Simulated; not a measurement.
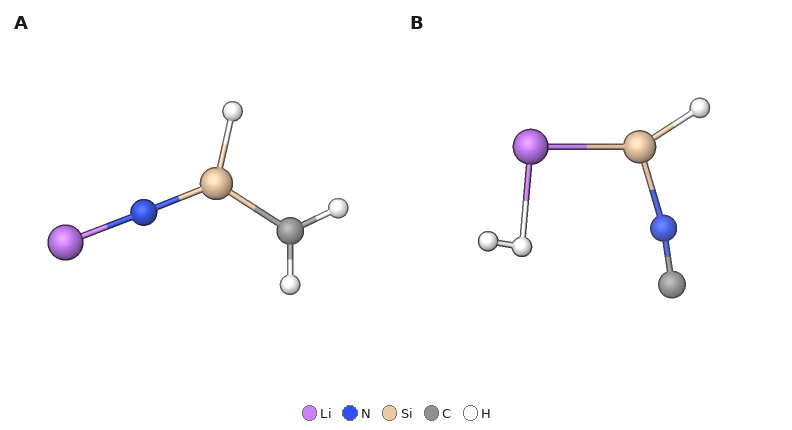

2 stationary structures of one formula. State: neutral, doublet. Geometries: PBE0-D4/def2-TZVP. Electronic energies: UHF-CCSD(T) (frozen core)/def2-TZVPP, without zero-point energy. No frequency run is at hand to confirm each as a minimum. Each is one conformer, not always the lowest.

Question: Which is lowest in energy, and by how much?

Answer: A is lowest (Cs); B lies 0.388 eV above it (Cs).

Give E(B) − E(A) in eV at these levels too: PBE0-D4/def2-TZVP; PBE0-D4/def2-TZVPP; PBE-D4/def2-TZVPP; r2SCAN-D4/def2-TZVPP; UHF-CCSD(T) (frozen core)/def2-TZVPP; ωB97M-V/def2-TZVPP; B3LYP-D4/def2-TZVPP.

```csv
level,E(B) − E(A) (eV)
PBE0-D4/def2-TZVP,+0.628
PBE0-D4/def2-TZVPP,+0.620
PBE-D4/def2-TZVPP,+0.651
r2SCAN-D4/def2-TZVPP,+0.748
UHF-CCSD(T) (frozen core)/def2-TZVPP,+0.388
ωB97M-V/def2-TZVPP,+0.462
B3LYP-D4/def2-TZVPP,+0.578
```

The determinant isn't a pure spin state (⟨S²⟩ up to 1.04).

Cost: 14 timed runs behind this (inputs of 7 atoms) took 3.1 s to 1.8 min of wall time each (median 9.8 s), on 2 threads of Arm Neoverse V2. The hosts were shared, so the times are rough. The program was a development build.
